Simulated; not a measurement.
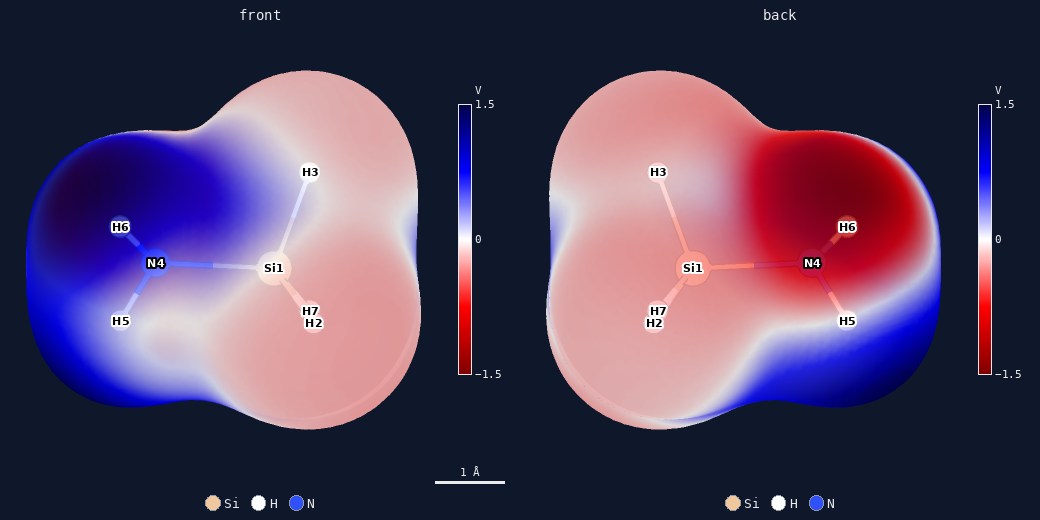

Figure. H5NSi. The molecular electrostatic potential painted on the density surface at 0.001 e/bohr³, seen from the front and from behind; the colour scale runs from red (negative) to blue (positive).

The calculation used RKS PBE0/6-31G* in the program.

Input file:

```
crystal:
  periodic: [false, false, false]
  atoms:
    - { symbol: Si, position_ang: [0.113102, 0.060672, 0.078596] }
    - { symbol: H, position_ang: [0.43122, 0.033517, 1.49818] }
    - { symbol: H, position_ang: [1.558812, 0.096561, -0.055783] }
    - { symbol: "N", position_ang: [-0.697137, 1.390743, -0.651317] }
    - { symbol: H, position_ang: [-1.704291, 1.407159, -0.713284] }
    - { symbol: H, position_ang: [-0.33193, 2.330707, -0.612972] }
    - { symbol: H, position_ang: [-0.546575, -1.18986, -0.374821] }
basis:
  gaussian: { orbitals: "6-31G*" }
hamiltonian:
  xc: pbe0
relax:
  f_tol: 0.03
  max_steps: 50
output:
  orbitals: {}
```

Launched as:

```sh
dft run input.yaml --threads 1 --pin off --max-ram 2048MiB --backend cpu --events-out ev --progress --plain --runs-dir out
```

The fields are those of the relaxed geometry.

**Where is the surface potential most negative and most positive?**

The most negative region (about −1.3 V) lies over N4, the most positive (about +1.5 V) over H5 and H6. N4 is a likely acceptor of a hydrogen bond.

Run time: the PBE0/6-31G* relaxation behind this (7 atoms in its input) needed 7.8 s of wall time on one thread of Arm Neoverse V1, with a peak memory of 0.1 GiB. The host was shared, and the program was a development build.
